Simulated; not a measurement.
**Atomic calculation, with input and output: Ra**

System: the neutral radium atom in the configuration [Rn] 7s2.
Method: scalar-relativistic Kohn-Sham, LDA (Slater exchange, Perdew-Wang correlation), spin-polarised, spherical densities, finite nucleus (the in-house radial solver).

**Output**
```
1s      1   1.0000       -3823.46065558
2s      1   1.0000        -702.80705079
2p      1   3.0000        -592.77111640
3s      1   1.0000        -174.33156185
3p      1   3.0000        -143.40382206
3d      1   5.0000        -114.58539329
4s      1   1.0000         -42.73487074
4p      1   3.0000         -32.60752641
4d      1   5.0000         -21.75988070
4f      1   7.0000         -10.02679938
5s      1   1.0000          -8.90331302
5p      1   3.0000          -5.86641680
5d      1   5.0000          -2.54586353
6s      1   1.0000          -1.29150776
6p      1   3.0000          -0.61418684
7s      1   1.0000          -0.12562949
1s      2   1.0000       -3823.46065558
2s      2   1.0000        -702.80705079
2p      2   3.0000        -592.77111640
3s      2   1.0000        -174.33156185
3p      2   3.0000        -143.40382206
3d      2   5.0000        -114.58539329
4s      2   1.0000         -42.73487074
4p      2   3.0000         -32.60752641
4d      2   5.0000         -21.75988070
4f      2   7.0000         -10.02679938
5s      2   1.0000          -8.90331302
5p      2   3.0000          -5.86641680
5d      2   5.0000          -2.54586353
6s      2   1.0000          -1.29150776
6p      2   3.0000          -0.61418684
7s      2   1.0000          -0.12562949
Etot -24950.213873643643
Ekin 28804.451575295665
Encl -62732.10734875378
Eh 9400.907345036678
Exc -423.4654452222064
err 5.262209028663331e-09
it 14
```

**Orbitals**

| orbital | occupation | energy (eV) | ⟨r⟩ (bohr) | outer maximum (bohr) |
| --- | --- | --- | --- | --- |
| 1s up | 1 | −104041.7 | 0.01457 | 0.00879 |
| 1s down | 1 | −104041.7 | 0.01457 | 0.00879 |
| 2s up | 1 | −19124.4 | 0.06124 | 0.0517 |
| 2s down | 1 | −19124.4 | 0.06124 | 0.0517 |
| 2p up | 3 | −16130.1 | 0.05641 | 0.0436 |
| 2p down | 3 | −16130.1 | 0.05641 | 0.0436 |
| 3s up | 1 | −4743.8 | 0.1580 | 0.146 |
| 3s down | 1 | −4743.8 | 0.1580 | 0.146 |
| 3p up | 3 | −3902.2 | 0.1612 | 0.148 |
| 3p down | 3 | −3902.2 | 0.1612 | 0.148 |
| 3d up | 5 | −3118.0 | 0.1463 | 0.120 |
| 3d down | 5 | −3118.0 | 0.1463 | 0.120 |
| 4s up | 1 | −1162.9 | 0.3442 | 0.326 |
| 4s down | 1 | −1162.9 | 0.3442 | 0.326 |
| 4p up | 3 | −887.296 | 0.3690 | 0.346 |
| 4p down | 3 | −887.296 | 0.3690 | 0.346 |
| 4d up | 5 | −592.117 | 0.3844 | 0.350 |
| 4d down | 5 | −592.117 | 0.3844 | 0.350 |
| 4f up | 7 | −272.843 | 0.3877 | 0.308 |
| 4f down | 7 | −272.843 | 0.3877 | 0.308 |
| 5s up | 1 | −242.271 | 0.7313 | 0.688 |
| 5s down | 1 | −242.271 | 0.7313 | 0.688 |
| 5p up | 3 | −159.633 | 0.8254 | 0.765 |
| 5p down | 3 | −159.633 | 0.8254 | 0.765 |
| 5d up | 5 | −69.276 | 0.9962 | 0.882 |
| 5d down | 5 | −69.276 | 0.9962 | 0.882 |
| 6s up | 1 | −35.144 | 1.672 | 1.51 |
| 6s down | 1 | −35.144 | 1.672 | 1.51 |
| 6p up | 3 | −16.713 | 2.096 | 1.83 |
| 6p down | 3 | −16.713 | 2.096 | 1.83 |
| 7s up | 1 | −3.419 | 4.681 | 4.02 |
| 7s down | 1 | −3.419 | 4.681 | 4.02 |

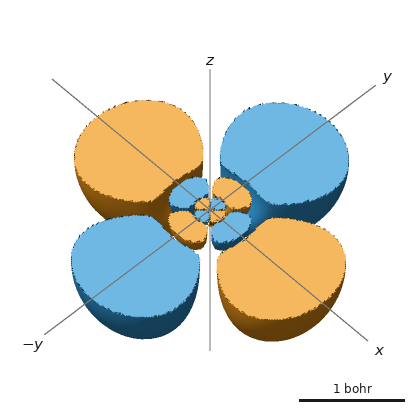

The 5d(x²−y²) orbital. The surface of constant |ψ| that holds about 85 % of the electron is drawn, orange where ψ is positive and blue where it is negative, with the half in front of the xy plane cut away and the cut face painted. The radial function comes from the spherical calculation and is multiplied by a real spherical harmonic; the overall sign is chosen so that the largest lobe of P(r) is positive; at the scalar-relativistic level it is the large component. It has two nodal planes at 45° to x and y and 2 radial nodes, at r = 0.166 and 0.461 bohr. The outermost maximum of P² lies at 0.882 bohr, ⟨r⟩ = 0.996 bohr, 90 % of the charge lies within 1.46 bohr, and the eigenvalue is −69.3 eV, with 10 electrons in the shell.

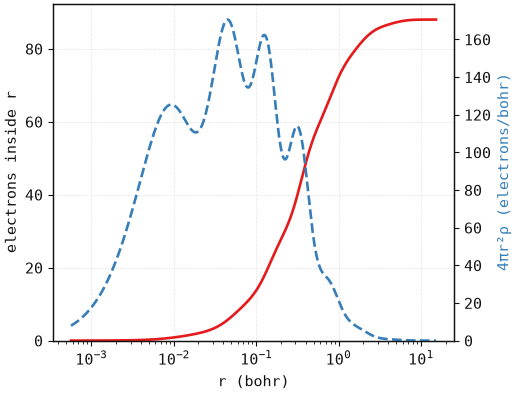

The number of electrons inside radius r (solid) and the radial density 4πr²ρ (dashed). The count levels off at 88 electrons. Half of them lie within 0.353 bohr, 90 % within 1.53 bohr and 99 % within 4.76 bohr. The radial density has minima at 0.0185, 0.0798 and 0.224 bohr, where the count stands at 1.8, 10.9 and 30.1; these part the shells that the density resolves.

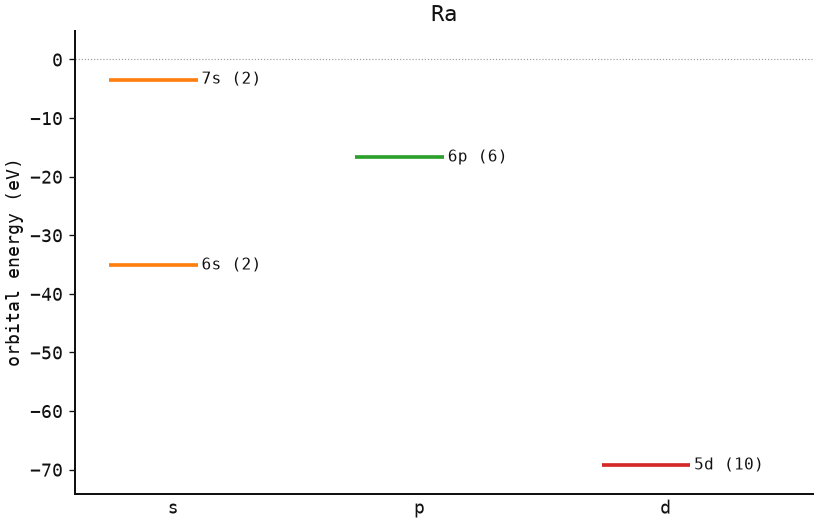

The outer levels are drawn by angular momentum (occupations in brackets). The highest occupied level is 7s at −3.42 eV. From the top down the occupied levels run 7s (−3.42 eV), 6p (−16.7 eV), 6s (−35.1 eV), 5d (−69.3 eV).

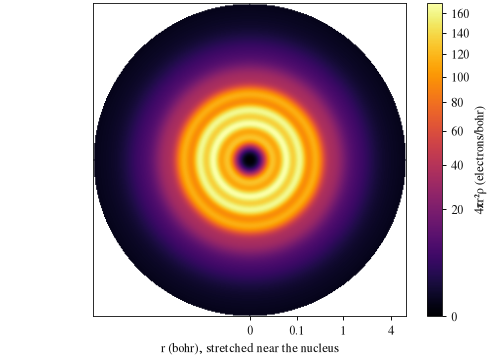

The radial density 4πr²ρ as a disc about the nucleus, with the radius drawn as r to the power 0.3. There are 4 maxima, at r = 0.00935, 0.0452, 0.126 and 0.313 bohr, parted by minima at 0.0185, 0.0798 and 0.224 bohr, inside which lie 1.8, 10.9 and 30.1 electrons. The configuration has 7 principal shells, so not every shell has a maximum of its own.

**Input file**
```
Z 88
configuration [Rn] 7s2
relativity scalar-relativistic
functional lda,pw
spin polarised
nucleus finite rms 5.7211 fm
c 137.035999084
response adiabatic LDA kernel
```

Energies in input and log are in hartree, lengths in bohr (the nuclear radius in fm).

**Results in brief**

| quantity | value |
| --- | --- |
| outcome | converged |
| total energy | −24950.2139 hartree |
| kinetic energy | 28804.4516 hartree |
| electron–nucleus energy | −62732.1073 hartree |
| Hartree energy | 9400.9073 hartree |
| exchange–correlation energy | −423.465445 hartree |
| radius at density 0.001 e/bohr³ | 5.48 bohr |
| SCF iterations | 14 |
| hardware | 1 CPU thread, shared host |
| wall time | 1.8 s |
